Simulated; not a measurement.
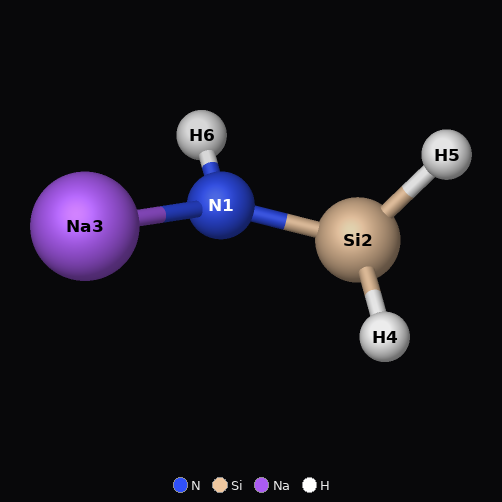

The atoms are numbered. Charge −1, singlet. Computed geometry: PBE0-D4/def2-TZVPD optimisation. No frequency run is at hand to confirm it as a minimum.

Estimate the angles Si2–N1–Na3, Si2–N1–H6, Na3–N1–H6, N1–Si2–H4, N1–Si2–H5, H4–Si2–H5.

```csv
angle,degrees
Si2–N1–Na3,138.0
Si2–N1–H6,111.2
Na3–N1–H6,106.5
N1–Si2–H4,109.0
N1–Si2–H5,118.3
H4–Si2–H5,100.4
```

Timing: the PBE0-D4/def2-TZVPD run behind this (6 atoms in its input) took 58 s of wall time on 2 threads of Intel Xeon Platinum 8259CL. The host was shared with other jobs. The program was a development build.
